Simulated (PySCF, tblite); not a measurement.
# C₂H₆GeO: geometry, infrared bands, NMR shifts and spin-spin couplings

Aim: predict the infrared bands, NMR shifts and spin-spin couplings of C₂H₆GeO (`C[C](=O)[GeH3]`).

Computed with tblite 0.8.0 and PySCF 2.14.0, with density-fitted response routines of our own, on a single molecule in the gas phase. Atoms count from 0, in the outputs and in this text.

## 1. The starting structure

10 atoms, charge 0, multiplicity 1; geometry from: force field or distance geometry start.

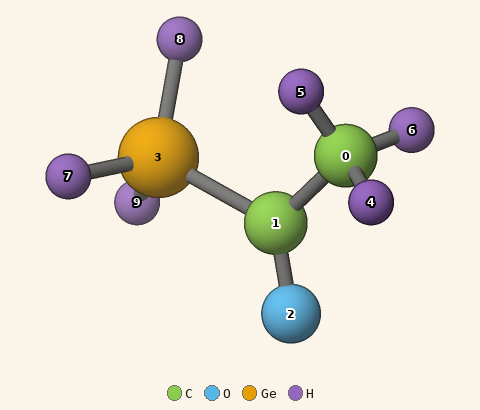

As it starts; carbon green, oxygen blue, germanium amber, hydrogen purple, atoms numbered.

## 2. Optimising the geometry with GFN2-xTB

What the job is given:

```
{"job": {"kind": "relax", "xc": "GFN2-xTB", "basis": "xTB"}, "charge": 0, "multiplicity": 1}
C     -1.428400    -0.125100     0.095300
C     -0.230600     0.629100    -0.359500
O     -0.324400     1.695600    -0.914900
Ge     1.477900    -0.186400     0.010600
H     -2.154100     0.652600     0.463600
H     -1.161400    -0.720600     0.988700
H     -1.858600    -0.738600    -0.729500
H      1.975600     0.498800     1.339800
H      1.277200    -1.728400     0.248500
H      2.435700     0.027700    -1.165000
```

Started as:

```sh
$ OMP_NUM_THREADS=1 python probes_run.py task.json out
```

This one command runs all jobs of the session in turn.

The program printed:

```text
step      E/eV     max force
  0    -361.47317    1.499
  1    -361.57922    0.807
  2    -361.64818    0.823
  3    -361.66906    0.741
  4    -361.69013    0.548
  5    -361.70611    0.279
  6    -361.71244    0.333
  7    -361.72131    0.358
  8    -361.72648    0.255
  9    -361.73043    0.198
 10    -361.73348    0.176
 11    -361.73599    0.190
 12    -361.73737    0.106
 13    -361.73805    0.081
 14    -361.73848    0.081
 15    -361.73892    0.081
 16    -361.73946    0.075
 17    -361.74011    0.075
 18    -361.74077    0.080
 19    -361.74127    0.065
 20    -361.74160    0.050
 21    -361.74193    0.062
 22    -361.74238    0.067
 23    -361.74301    0.081
 24    -361.74375    0.086
 25    -361.74445    0.075
 26    -361.74507    0.093
 27    -361.74576    0.090
 28    -361.74661    0.101
 29    -361.74745    0.099
 30    -361.74821    0.074
 31    -361.74884    0.082
 32    -361.74940    0.083
 33    -361.75007    0.100
 34    -361.75078    0.101
 35    -361.75146    0.082
 36    -361.75207    0.068
 37    -361.75266    0.061
 38    -361.75337    0.077
 39    -361.75417    0.099
 40    -361.75442    0.141
 41    -361.75565    0.092
 42    -361.75633    0.075
 43    -361.75747    0.054
 44    -361.75831    0.063
 45    -361.75925    0.094
 46    -361.75981    0.058
 47    -361.76039    0.051
 48    -361.76079    0.064
 49    -361.76172    0.081
 50    -361.76274    0.086
 51    -361.76281    0.111
 52    -361.76350    0.057
 53    -361.76370    0.028
 54    -361.76379    0.026
 55    -361.76389    0.032
 56    -361.76402    0.048
 57    -361.76429    0.064
 58    -361.76467    0.066
 59    -361.76506    0.052
 60    -361.76528    0.026
 61    -361.76534    0.016
 62    -361.76536    0.015
 63    -361.76539    0.017
 64    -361.76544    0.021
 65    -361.76551    0.028
 66    -361.76557    0.023
 67    -361.76560    0.010
```

The steps of the relaxation: (not every step is listed)

| step | energy from step 0 (eV) | largest force (eV/Å) |
| --- | --- | --- |
| 0 | 0.0000 | 1.4994 |
| 1 | -0.1061 | 0.8071 |
| 2 | -0.1750 | 0.8230 |
| 3 | -0.1959 | 0.7412 |
| 4 | -0.2170 | 0.5483 |
| 5 | -0.2329 | 0.2792 |
| 6 | -0.2393 | 0.3328 |
| 7 | -0.2481 | 0.3582 |
| 8 | -0.2533 | 0.2550 |
| 13 | -0.2649 | 0.0812 |
| 18 | -0.2676 | 0.0798 |
| 23 | -0.2698 | 0.0806 |
| 28 | -0.2734 | 0.1013 |
| 33 | -0.2769 | 0.0998 |
| 38 | -0.2802 | 0.0770 |
| 43 | -0.2843 | 0.0537 |
| 48 | -0.2876 | 0.0640 |
| 53 | -0.2905 | 0.0277 |
| 58 | -0.2915 | 0.0658 |
| 62 | -0.2922 | 0.0154 |
| 63 | -0.2922 | 0.0166 |
| 64 | -0.2923 | 0.0207 |
| 65 | -0.2923 | 0.0283 |
| 66 | -0.2924 | 0.0230 |
| 67 | -0.2924 | 0.0097 |

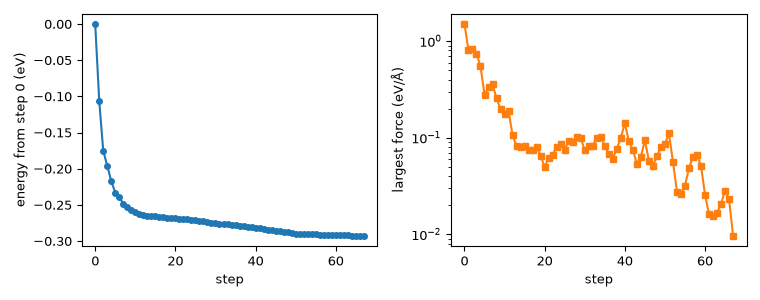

Energy and largest force along the relaxation.

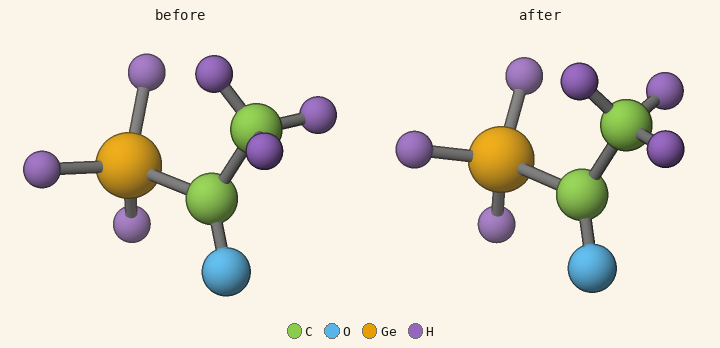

The geometry before (left) and after (right).

Distances of close pairs at the start and the end, largest changes first:

| bond | before (Å) | after (Å) | change (Å) |
| --- | --- | --- | --- |
| Ge3–H7 | 1.576 | 1.495 | -0.081 |
| C1–Ge3 | 1.929 | 2.009 | +0.080 |
| Ge3–H8 | 1.573 | 1.500 | -0.073 |
| Ge3–H9 | 1.531 | 1.490 | -0.041 |
| C0–H4 | 1.126 | 1.088 | -0.038 |
| C0–H6 | 1.114 | 1.090 | -0.024 |
| C0–H5 | 1.106 | 1.090 | -0.016 |
| C0–C1 | 1.487 | 1.497 | +0.010 |

The final coordinates are the input of the step that follows.

## 3. Vibrational analysis with GFN2-xTB

What the job is given:

```
{"job": {"kind": "ir", "xc": "GFN2-xTB", "basis": "xTB"}, "charge": 0, "multiplicity": 1}
C     -1.486932    -0.056877     0.156611
C     -0.276093     0.684055    -0.317964
O     -0.313858     1.768117    -0.836211
Ge     1.491086    -0.227507    -0.034199
H     -2.393737     0.530641     0.029710
H     -1.351263    -0.321112     1.205294
H     -1.561377    -0.984123    -0.411602
H      2.080322     0.171867     1.280857
H      1.356163    -1.720966    -0.001017
H      2.464571     0.160559    -1.094006
```

The program printed:

```text
mode    cm-1     km/mol
  1     -12.3      0.63
  2     127.3      1.02
  3     198.3      2.62
  4     308.5     12.16
  5     324.5     14.37
  6     474.0     69.05
  7     524.3     45.01
  8     580.1     37.16
  9     746.5    466.68
 10     834.7    103.99
 11     860.4     98.28
 12     957.3      6.76
 13     968.5      4.76
 14    1107.8     67.38
 15    1353.8     34.72
 16    1435.2     12.45
 17    1440.7     17.26
 18    1750.9    283.16
 19    1967.0    140.73
 20    2058.6    458.80
 21    2097.4    432.19
 22    2995.2      8.24
 23    3002.7      5.30
 24    3034.1     20.76
```

Which atoms move in the most intense modes:

| cm⁻¹ | km/mol | atoms |
| --- | --- | --- |
| 474 | 69.0 | H8 35 %, H9 27 % |
| 746 | 466.7 | H9 34 %, H8 33 %, H7 26 % |
| 835 | 104.0 | H8 45 %, H9 35 %, H7 17 % |
| 860 | 98.3 | H7 50 %, H9 27 %, H8 20 % |
| 1751 | 283.2 | C1 59 %, O2 39 % |
| 1967 | 140.7 | H8 60 %, H7 25 %, H9 15 % |
| 2059 | 458.8 | H7 62 %, H8 34 % |
| 2097 | 432.2 | H9 81 %, H7 12 % |

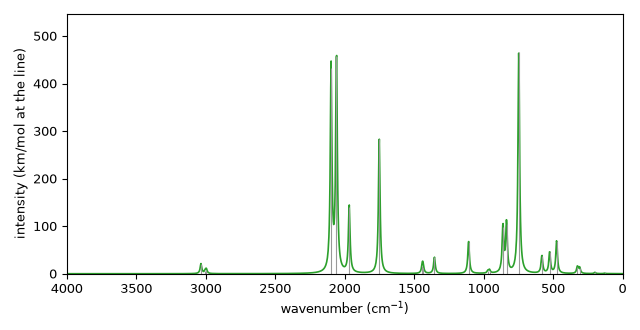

The infrared spectrum from these modes, unscaled. Lines are broadened to a width of 14 cm⁻¹ (Lorentzian).

## 4. NMR shieldings: PBE0/pcSseg-1

The job, as its differences from that of step 3:

```diff
@@ -1,2 +1,2 @@
-{"job": {"kind": "ir", "xc": "GFN2-xTB", "basis": "xTB"}, "charge": 0, "multiplicity": 1}
+{"job": {"kind": "nmr", "xc": "PBE0", "basis": "pcSseg-1"}, "charge": 0, "multiplicity": 1}
 C     -1.486932    -0.056877     0.156611
```

With the program's defaults for keys left out, this is: GIAO PBE0/pcSseg-1 NMR shielding, non-relativistic, gas phase.

The program printed:

```text
coarse grid: 37792 points
cycle   1  E = -2231.1981297372  dE = -2.809e-01  |g| = 1.108e+00  |ddm| = 2.868e+00
cycle   2  E = -2230.6700058593  dE =  5.281e-01  |g| = 1.935e+00  |ddm| = 2.223e+00
cycle   3  E = -2231.3169766064  dE = -6.470e-01  |g| = 4.047e-01  |ddm| = 1.930e+00
cycle   4  E = -2231.3448344658  dE = -2.786e-02  |g| = 9.165e-02  |ddm| = 2.859e-01
cycle   5  E = -2231.3458632940  dE = -1.029e-03  |g| = 1.817e-02  |ddm| = 7.518e-02
cycle   6  E = -2231.3459314575  dE = -6.816e-05  |g| = 5.581e-03  |ddm| = 2.446e-02
cycle   7  E = -2231.3459381891  dE = -6.732e-06  |g| = 1.544e-03  |ddm| = 4.422e-03
final grid: 78896 points
cycle   8  E = -2231.3459334390  dE =  7.659e-07  |g| = 2.657e-03  |ddm| = 4.572e-03
cycle   9  E = -2231.3459297334  dE =  3.706e-06  |g| = 5.228e-03  |ddm| = 5.792e-03
cycle  10  E = -2231.3459347453  dE = -5.012e-06  |g| = 4.672e-04  |ddm| = 3.735e-03
cycle  11  E = -2231.3459347929  dE = -4.766e-08  |g| = 2.199e-05  |ddm| = 3.503e-04
cycle  12  E = -2231.3459347930  dE = -1.019e-10  |g| = 7.103e-06  |ddm| = 2.984e-05
converged SCF energy = -2231.3459347930

GIAO shielding tensors (ppm)
atom      isotropic    diamagn.    paramagn.     s11        s22        s33       span
  0 C      142.960     251.887    -108.927    109.506    128.481    190.892     81.386
  1 C      -45.740     251.251    -296.991   -120.295   -106.316     89.391    209.686
  2 O     -492.396     400.707    -893.103  -1297.126   -490.267    310.206   1607.332
  3 Ge    1628.313    2756.325   -1128.012   1518.447   1663.650   1702.843    184.396
  4 H       29.407      28.990       0.417     26.725     26.844     34.654      7.928
  5 H       29.024      30.245      -1.222     26.358     29.713     31.000      4.642
  6 H       29.070      29.984      -0.914     26.308     29.476     31.427      5.119
  7 H       27.972      29.080      -1.108     22.306     22.963     38.647     16.342
  8 H       27.649      29.311      -1.662     21.215     23.618     38.114     16.899
  9 H       28.287      29.048      -0.761     22.046     23.111     39.703     17.658
```

It took 7.1 s on 1 thread of Intel Xeon 6975P-C, shared host; peak memory 0.59 GiB.

Shifts follow as δ = σ(reference) − σ, with reference shieldings (ppm) from runs at the same level and on the same kind of geometry: ¹H TMS 31.72, ¹³C TMS 186.9, ¹⁷O H2O 336.1, ⁷³Ge GeMe4 1331. The references are single molecules in the gas phase, so shifts against H2O, NH3, PH3, H3PO4 or CFCl3 are not on the usual liquid scales and can be off by tens of ppm. Atoms listed in one row are averaged.

| atoms | environment | σ (ppm) | δ (ppm) |
| --- | --- | --- | --- |
| C1 | carbonyl carbon | -45.7 | 232.7 |
| C0 | methyl carbon α to a carbonyl | 143.0 | 44.0 |
| H7, H8, H9 | hydrogen on a germanium bonded to C | 27.97 | 3.75 |
| H4, H5, H6 | hydrogen on a methyl carbon α to a carbonyl | 29.17 | 2.55 |
| O2 | carbonyl oxygen | -492.4 | 828.5 |
| Ge3 | germanium bonded to C, 3 H | 1628 | -297 |

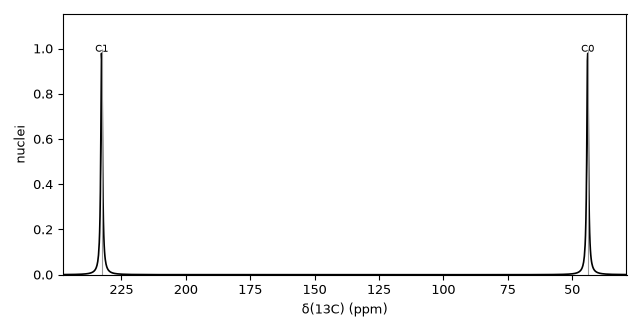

¹³C lines at the computed shifts, without couplings. Lines are broadened to a width of 0.75 ppm (Lorentzian).

The run also stored atomic charges by several schemes (e):

| atoms | Mulliken | IAO | Hirshfeld | ESP fit |
| --- | --- | --- | --- | --- |
| C0 | -0.24 | -0.47 | -0.12 | -0.47 |
| C1 | -0.05 | 0.20 | 0.10 | 0.55 |
| O2 | -0.33 | -0.37 | -0.22 | -0.46 |
| Ge3 | 0.22 | 0.39 | 0.28 | 0.08 |

IAO charges:

| atom | value (e) |
| --- | --- |
| C0 | -0.47 |
| C1 | 0.20 |
| O2 | -0.37 |
| Ge3 | 0.39 |
| H4 | 0.17 |
| H5 | 0.16 |
| H6 | 0.17 |
| H7 | -0.08 |
| H8 | -0.09 |
| H9 | -0.07 |

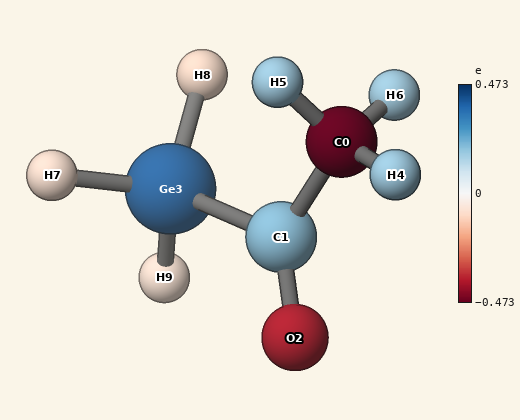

IAO charges, as colours on the atoms.

Mayer bond orders: C0–C1 0.98, C1–O2 1.96, C1–Ge3 0.81.

## 5. Indirect couplings: B3LYP/pcSseg-1+pcJ-1

The job, as its differences from that of step 4:

```diff
@@ -1,2 +1,2 @@
-{"job": {"kind": "nmr", "xc": "PBE0", "basis": "pcSseg-1"}, "charge": 0, "multiplicity": 1}
+{"job": {"kind": "j", "xc": "B3LYP", "basis": "pcJ-1"}, "charge": 0, "multiplicity": 1}
 C     -1.486932    -0.056877     0.156611
```

Level: B3LYP/pcJ-1 Ge:pcSseg-1 indirect spin-spin coupling, non-relativistic, gas phase.

The program printed:

```text
coarse grid: 37792 points
cycle   1  E = -2231.7012254226  dE = -2.908e-01  |g| = 1.196e+00  |ddm| = 2.684e+00
cycle   2  E = -2230.9471694286  dE =  7.541e-01  |g| = 2.247e+00  |ddm| = 2.701e+00
cycle   3  E = -2231.8255105073  dE = -8.783e-01  |g| = 5.011e-01  |ddm| = 2.438e+00
cycle   4  E = -2231.8676792894  dE = -4.217e-02  |g| = 1.154e-01  |ddm| = 3.575e-01
cycle   5  E = -2231.8693249722  dE = -1.646e-03  |g| = 2.797e-02  |ddm| = 1.035e-01
cycle   6  E = -2231.8695085127  dE = -1.835e-04  |g| = 8.787e-03  |ddm| = 3.883e-02
cycle   7  E = -2231.8695252739  dE = -1.676e-05  |g| = 2.230e-03  |ddm| = 7.055e-03
cycle   8  E = -2231.8695263703  dE = -1.096e-06  |g| = 3.805e-04  |ddm| = 3.035e-03
final grid: 78896 points
cycle   9  E = -2231.8695014006  dE =  3.628e-08  |g| = 6.859e-04  |ddm| = 1.278e-03
cycle  10  E = -2231.8695010723  dE =  3.283e-07  |g| = 1.514e-03  |ddm| = 1.261e-03
cycle  11  E = -2231.8695014900  dE = -4.177e-07  |g| = 1.115e-04  |ddm| = 9.077e-04
cycle  12  E = -2231.8695014928  dE = -2.848e-09  |g| = 1.158e-05  |ddm| = 1.003e-04
cycle  13  E = -2231.8695014929  dE = -3.274e-11  |g| = 1.679e-06  |ddm| = 1.347e-05
converged SCF energy = -2231.8695014929

Indirect spin-spin couplings (Hz)
  i      j    bonds     total        FC       PSO       DSO        SD
  0 C    1 C    1     35.068    37.046    -2.277     0.298         -
  0 C    2 O    2      0.356    -2.115     2.435     0.036         -
  0 C    4 H    1    139.407   137.749     0.943     0.715         -
  0 C    5 H    1    131.706   129.662     1.276     0.769         -
  0 C    6 H    1    131.046   129.005     1.278     0.763         -
  0 C    7 H    3      0.569     0.776     0.139    -0.346         -
  0 C    8 H    3     -1.462    -1.484     0.003     0.019         -
  0 C    9 H    3      5.217     5.649     0.268    -0.699         -
  1 C    2 O    1     39.731    16.265    23.566    -0.100         -
  1 C    4 H    2     -6.078    -5.868    -0.243     0.033         -
  1 C    5 H    2     -4.703    -4.672    -0.243     0.212         -
  1 C    6 H    2     -5.682    -5.750    -0.153     0.221         -
  1 C    7 H    2      6.035     6.512     0.002    -0.479         -
  1 C    8 H    2     10.188    10.809    -0.104    -0.517         -
  1 C    9 H    2      5.734     6.310    -0.038    -0.538         -
  2 O    4 H    3     -2.380    -3.074     0.674     0.019         -
  2 O    5 H    3     -2.811    -3.443     0.379     0.254         -
  2 O    6 H    3     -2.573    -3.054     0.246     0.235         -
  2 O    7 H    3     -0.761    -0.974    -0.030     0.243         -
  2 O    8 H    3     -2.712    -3.287     0.126     0.449         -
  2 O    9 H    3     -0.159    -0.259     0.041     0.059         -
  4 H    5 H    2    -11.945   -12.339     2.945    -2.551         -
  4 H    6 H    2    -13.030   -13.413     2.920    -2.537         -
  4 H    7 H    4     -0.228     0.309     1.032    -1.569         -
  4 H    8 H    4     -0.210     0.011     1.127    -1.348         -
  4 H    9 H    4      2.938     3.869     1.175    -2.107         -
  5 H    6 H    2    -19.982   -20.557     2.753    -2.178         -
  5 H    8 H    4     -0.153    -0.366    -0.243     0.455         -
  5 H    9 H    4     -0.650     1.408     1.101    -3.160         -
  6 H    7 H    4     -0.894     0.376     0.862    -2.132         -
  6 H    8 H    4      1.734     1.042    -0.726     1.418         -
  6 H    9 H    4     -1.656    -0.260     0.671    -2.066         -
  7 H    8 H    2      0.699     3.816     1.142    -4.259         -
  7 H    9 H    2      0.247     3.552     1.209    -4.513         -
  8 H    9 H    2      7.546    11.157     1.286    -4.897         -
```

It took 11 s on 1 thread of Intel Xeon 6975P-C, shared host; peak memory 0.8 GiB.

A choice of the couplings up to four bonds, sorted by the number of bonds, with means over like pairs; isotopes 13C, 1H, 17O:

| pair | bonds | J (Hz) | Fermi contact (Hz) |
| --- | --- | --- | --- |
| C0–H4 | 1 | 134.1 | 132.1 |
| C1–O2 | 1 | 39.7 | 16.3 |
| C0–C1 | 1 | 35.1 | 37.0 |
| H4–H5 | 2 | -15.0 | -15.4 |
| C1–H7 | 2 | 7.3 | 7.9 |
| C1–H4 | 2 | -5.5 | -5.4 |
| H7–H8 | 2 | 2.8 | 6.2 |
| O2–H4 | 3 | -2.6 | -3.2 |
| C0–H7 | 3 | 1.4 | 1.6 |
| O2–H7 | 3 | -1.2 | -1.5 |

The spin-dipole term was not solved, so all couplings lack that part.

The response was solved for the nuclei of C, H alone, so couplings that need other nuclei can be missing.

Quadrupole couplings from the field gradients of the same density:

| atom | isotope | eQq/h (MHz) | η |
| --- | --- | --- | --- |
| Ge3 | 73Ge | -16.0 | 0.43 |
| O2 | 17O | 11.9 | 0.59 |

Shifts (PBE0/pcSseg-1, unscaled) and these couplings together give the proton spectrum at 300 MHz below.

¹H NMR δ 3.75 (s, 3H), 2.55 (s, 3H).

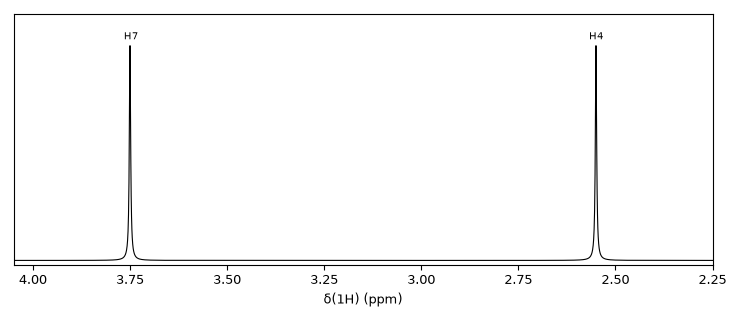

Simulated proton spectrum at 300 MHz, by exact diagonalisation of each spin system; lines 1.2 Hz wide, exchangeable protons uncoupled.

## 6. What came out

```
                                                              quantity                    value
                             strongest single infrared mode (GFN2-xTB)     746 cm⁻¹, 467 km/mol
                                          zero-point energy (GFN2-xTB)            41.7 kcal/mol
                                ¹³C shifts against TMS (PBE0/pcSseg-1)          232.7, 44.0 ppm
¹H shifts against TMS (PBE0/pcSseg-1, means over atoms taken as alike)           3.75, 2.55 ppm
                                ¹⁷O shifts against H2O (PBE0/pcSseg-1)                828.5 ppm
                             ⁷³Ge shifts against GeMe4 (PBE0/pcSseg-1)                 -297 ppm
                  largest coupling of the table (B3LYP/pcSseg-1+pcJ-1)  ¹J(C,H) C0–H4, 134.1 Hz
```

In words: Over 67 steps the energy fell by 0.292 eV; of the close pairs, Ge3–H7 changed most, 1.576 to 1.495 Å. The lowest mode is slightly imaginary (12i cm⁻¹), a soft motion within the noise of the Hessian, so the minimum is not strictly shown. The strongest single mode, at 746 cm⁻¹, is spread over several atoms, H9, H8, H7 among them. GFN2-xTB is a fitted tight-binding method: band positions and strengths are rough. Its intensities can rank the bands wrongly. At PBE0/pcSseg-1: The widest tensor belongs to O2: span 1607 ppm, with a paramagnetic part of -893 ppm. Of the pairs tabulated at B3LYP/pcSseg-1+pcJ-1, C0–H4 (mean over like pairs) couples most strongly (134.1 Hz; Fermi contact 132.1 Hz). Spin-orbit coupling is left out, which matters for shieldings and couplings at and beside the heavy atoms.
